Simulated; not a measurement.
# C2H5FOSi2: single-point calculation

C2H5FOSi2, SMILES FC1=CO[SiH2][SiH2]1, set up with RKS wB97X-D/def2-mTZVPP.

The geometry comes from this level: PBE0-D4/def2-TZVP.

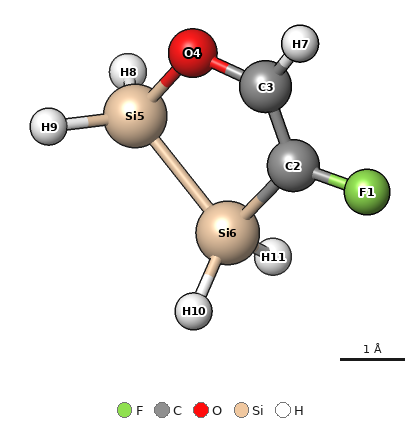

The structure as given in the input (ball-and-stick view, seen at a tilt; atoms are numbered from 1 in the order of the input).

Input
```yaml
crystal:
  periodic: [false, false, false]
  atoms:
    - {symbol: F, position_ang: [2.037473, -1.175312, -1.288206]}
    - {symbol: C, position_ang: [1.066396, -0.580030, -0.558221]}
    - {symbol: C, position_ang: [1.330792, -0.272274, 0.718534]}
    - {symbol: O, position_ang: [0.441225, 0.323719, 1.546117]}
    - {symbol: Si, position_ang: [-1.079546, 0.688397, 0.904524]}
    - {symbol: Si, position_ang: [-0.625254, -0.160823, -1.226323]}
    - {symbol: H, position_ang: [2.291179, -0.484314, 1.179806]}
    - {symbol: H, position_ang: [-1.291848, 2.152410, 1.019903]}
    - {symbol: H, position_ang: [-2.104378, -0.018018, 1.712230]}
    - {symbol: H, position_ang: [-1.406502, -1.352311, -1.647341]}
    - {symbol: H, position_ang: [-0.594137, 0.821656, -2.340322]}
basis:
  gaussian: {orbitals: def2-mTZVPP}
hamiltonian: {xc: {name: wB97X-D}}
```

Run on 4 threads of Arm Neoverse V1, 23 GiB of memory available, shared host.

Command:
```bash
dft run in.yaml --threads 4 --pin off --events-out ev --progress --plain --max-ram 10444MiB
```

The program's output
```
Error: YAML parse error: error: line 17 column 19: hamiltonian.xc: no functional is named "wB97X-D"; the names, which are not case-sensitive, are SVWN5, SPW92, PBE, PBE0, PBEsol, revPBE, revPBE0, RPBE, rPW86-PBE, HSE06, wPBEh, LC-wPBE, HISS, HF, BLYP, B3LYP, B3LYP5, BHLYP, CAM-B3LYP, r2SCAN, r2SCANh, r2SCAN0, r2SCAN50, B97, wB97, wB97X, wB97X-V, B97M-V, wB97M-V, B2PLYP, B2GP-PLYP, PBE0-DH, PBE-QIDH
  --> <input>:17:19
   |
15 | basis:
16 |   gaussian: {orbitals: def2-mTZVPP}
17 | hamiltonian: {xc: {name: wB97X-D}}
   |                   ^ hamiltonian.xc: no functional is named "wB97X-D"; the names, which are not case-sensitive, are SVWN5, SPW92, PBE, PBE0, PBEsol, revPBE, revPBE0, RPBE, rPW86-PBE, HSE06, wPBEh, LC-wPBE, HISS, HF, BLYP, B3LYP, B3LYP5, BHLYP, CAM-B3LYP, r2SCAN, r2SCANh, r2SCAN0, r2SCAN50, B97, wB97, wB97X, wB97X-V, B97M-V, wB97M-V, B2PLYP, B2GP-PLYP, PBE0-DH, PBE-QIDH
```

Outcome

```json
{"quantity": "outcome", "value": "refused by the program"}
```

Diagnosis

A setting was made wrong on purpose: method. The program refused the input: “YAML parse error: error: line 17 column 19: hamiltonian.xc: no functional is named "wB97X-D" …”

Run time: the run behind this (11 atoms in its input) lasted 0.05 s of wall time on 4 threads of Arm Neoverse V1. The machine was shared with other jobs. The program was a development build.
